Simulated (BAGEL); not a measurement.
**HF/STO-3G (density fitting with qzvpp-jkfit) run of CH3O2S− (SMILES [CH2-][SH](=O)=O)**

What is the energy change on altering one bond length of CH3O2S− at HF/STO-3G (density fitting with qzvpp-jkfit)? 

The results are computed with BAGEL 1.2.2.

1 further run of the same task is left out (set aside as unsound or not needed). Runs told in other sessions of the task aren't counted.

### Step 1. The system as given

CH3O2S−: 7 atoms, total charge -1, spin state singlet. SMILES: `[CH2-][SH](=O)=O`. Geometry: relaxed at GFN2-xTB. This is one conformer, not always the lowest.

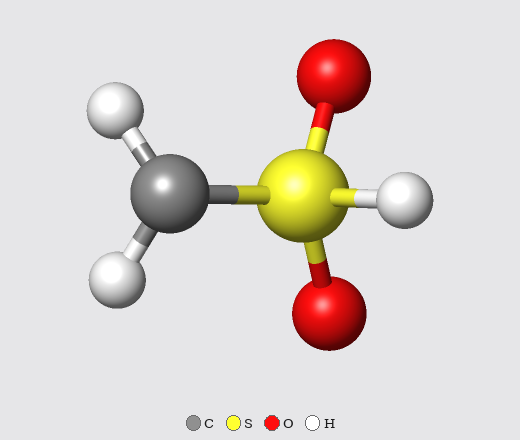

Viewed from a chosen angle; carbon grey, sulfur yellow, oxygen red, hydrogen white.

### Step 2. The energy at HF/STO-3G (density fitting with qzvpp-jkfit)

calc.json

```json
{ "bagel": [

{
  "title": "molecule",
  "basis": "sto-3g",
  "df_basis": "qzvpp-jkfit",
  "angstrom": true,
  "geometry": [
    { "atom": "C", "xyz": [   -0.346750,    1.029390,   -0.259990 ] },
    { "atom": "S", "xyz": [    0.249720,   -0.499120,    0.200810 ] },
    { "atom": "O", "xyz": [    1.198800,   -1.122900,   -0.728230 ] },
    { "atom": "O", "xyz": [   -0.686800,   -1.399610,    0.886000 ] },
    { "atom": "H", "xyz": [   -0.137750,    1.143770,   -1.320870 ] },
    { "atom": "H", "xyz": [   -1.420590,    1.015950,   -0.086170 ] },
    { "atom": "H", "xyz": [    1.143370,   -0.167480,    1.308450 ] }
  ]
},
{
  "title": "hf",
  "charge": -1
},
{
  "title": "print",
  "file": "orbitals.molden",
  "orbitals": true
}

]}
```

Command:

```bash
$ BAGEL_NUM_THREADS=1 BAGEL calc.json > calc.out
```

Output:

```text
* using 1 threads per process

  ===============================================================
  ===============================================================

  *** Geometry ***

  { "atom" : "C", "xyz" : [     -0.655263,      1.945265,     -0.491310 ] },
  { "atom" : "S", "xyz" : [      0.471902,     -0.943200,      0.379476 ] },
  { "atom" : "O", "xyz" : [      2.265404,     -2.121973,     -1.376155 ] },
  { "atom" : "O", "xyz" : [     -1.297864,     -2.644880,      1.674297 ] },
  { "atom" : "H", "xyz" : [     -0.260310,      2.161412,     -2.496083 ] },
  { "atom" : "H", "xyz" : [     -2.684526,      1.919867,     -0.162838 ] },
  { "atom" : "H", "xyz" : [      2.160656,     -0.316491,      2.472612 ] },

  Number of auxiliary basis functions:      411

  Since a DF basis is specified, we compute 2- and 3-index integrals:
    o Being stored without compression. Storage requirement is 0.002 GB

  Number of basis functions:       27
  Number of electrons      :       41

    * METHOD: MOLECULE                             0.12

  *** RHF ***

  === Nuclear Repulsion ===
   184.8361977215

      * DIIS with orbital gradients will be used.

  === RHF iteration (sto-3g) ===
      0       -579.16178200          0.02876361           0.01
      1       -579.38372121          0.00844356           0.01
      2       -579.40525299          0.00199546           0.01
      3       -579.40775191          0.00071660           0.01
      4       -579.40816897          0.00012877           0.01
      5       -579.40818138          0.00003447           0.01
      6       -579.40818235          0.00000980           0.01
      7       -579.40818244          0.00000334           0.01
      8       -579.40818245          0.00000117           0.01
      9       -579.40818245          0.00000035           0.01
     10       -579.40818245          0.00000011           0.01
     11       -579.40818245          0.00000004           0.01
     12       -579.40818245          0.00000001           0.01
     13       -579.40818245          0.00000000           0.01
    * SCF iteration converged.

    * Permanent dipole moment:
           (   -0.101964,     0.411403,    -0.108169) a.u.

    * METHOD: HF                                   0.27

    * METHOD: PRINT                                0.00

  ===============================================================
```

Wall time 0.52 s (1 thread of Arm Neoverse V1, shared host); peak memory 0.084 GiB.

### Step 3. The distorted shape at the same level

calc.json

```json
{ "bagel" : [

{
  "title" : "molecule",
  "basis" : "sto-3g",
  "df_basis" : "qzvpp-jkfit",
  "angstrom" : true,
  "geometry" : [
    { "atom" : "C", "xyz" : [   -0.378100,    1.012233,   -0.100858 ] },
    { "atom" : "S", "xyz" : [    0.218370,   -0.516277,    0.359942 ] },
    { "atom" : "O", "xyz" : [    1.167450,   -1.140057,   -0.569098 ] },
    { "atom" : "O", "xyz" : [   -0.718150,   -1.416767,    1.045132 ] },
    { "atom" : "H", "xyz" : [   -0.137750,    1.143770,   -1.320870 ] },
    { "atom" : "H", "xyz" : [   -1.451940,    0.998793,    0.072962 ] },
    { "atom" : "H", "xyz" : [    1.112020,   -0.184637,    1.467582 ] }
  ]
},
{ "title" : "hf", "charge" : -1 },
{ "title" : "print", "file" : "orbitals.molden", "orbitals" : true }

]}
```

Command:

```bash
$ BAGEL_NUM_THREADS=1 BAGEL calc.json > calc.out
```

Output:

```text
* using 1 threads per process

  ===============================================================
  ===============================================================

  *** Geometry ***

  { "atom" : "C", "xyz" : [     -0.714505,      1.912843,     -0.190594 ] },
  { "atom" : "S", "xyz" : [      0.412659,     -0.975622,      0.680192 ] },
  { "atom" : "O", "xyz" : [      2.206161,     -2.154395,     -1.075439 ] },
  { "atom" : "O", "xyz" : [     -1.357107,     -2.677302,      1.975013 ] },
  { "atom" : "H", "xyz" : [     -0.260310,      2.161412,     -2.496083 ] },
  { "atom" : "H", "xyz" : [     -2.743769,      1.887445,      0.137878 ] },
  { "atom" : "H", "xyz" : [      2.101413,     -0.348913,      2.773328 ] },

  Number of auxiliary basis functions:      411

  Since a DF basis is specified, we compute 2- and 3-index integrals:
    o Being stored without compression. Storage requirement is 0.002 GB

  Number of basis functions:       27
  Number of electrons      :       41

    * METHOD: MOLECULE                             0.12

  *** RHF ***

  === Nuclear Repulsion ===
   184.1813148583

      * DIIS with orbital gradients will be used.

  === RHF iteration (sto-3g) ===
      0       -579.14338900          0.02876675           0.01
      1       -579.36534490          0.00862027           0.01
      2       -579.38774671          0.00206190           0.01
      3       -579.39039675          0.00077087           0.01
      4       -579.39087850          0.00013167           0.01
      5       -579.39089183          0.00003558           0.01
      6       -579.39089288          0.00001035           0.01
      7       -579.39089298          0.00000339           0.01
      8       -579.39089299          0.00000097           0.01
      9       -579.39089299          0.00000032           0.01
     10       -579.39089299          0.00000012           0.01
     11       -579.39089299          0.00000004           0.01
     12       -579.39089299          0.00000001           0.01
     13       -579.39089299          0.00000000           0.01
    * SCF iteration converged.

    * Permanent dipole moment:
           (   -0.086709,     0.445801,    -0.198776) a.u.

    * METHOD: HF                                   0.26

    * METHOD: PRINT                                0.00

  ===============================================================
```

Wall time 0.5 s (1 thread of Arm Neoverse V1, shared host); peak memory 0.084 GiB.

### Step 4. Outcome

Level: HF/STO-3G (density fitting with qzvpp-jkfit).

| quantity | value |
| --- | --- |
| first shape: total energy | -579.40818 Eh |
| first shape: HOMO energy | 1.06 eV |
| first shape: LUMO energy | 16.20 eV |
| first shape: HOMO–LUMO gap (to an unbound level, set by the basis) | 15.15 eV |
| distorted shape: total energy | -579.39089 Eh |
| distorted shape: HOMO energy | 1.03 eV |
| distorted shape: LUMO energy | 16.07 eV |
| distorted shape: HOMO–LUMO gap (to an unbound level, set by the basis) | 15.05 eV |
| energy change with the C1–H5 bond stretched from 1.087 to 1.250 Å | 0.470 eV |

With the C1–H5 bond stretched from 1.087 to 1.250 Å the energy rises by 0.47 eV (45.4 kJ/mol). The first shape isn't relaxed at this level, so the change isn't measured from a minimum. The minimal basis adds a large error of its own. The HOMO (first shape) lies at positive energy, 1.06 eV: the electron is unbound at this level or held by a compact basis; values depend on the basis. The HOMO (distorted shape) lies at positive energy, 1.03 eV: the electron is unbound at this level or held by a compact basis; values depend on the basis.
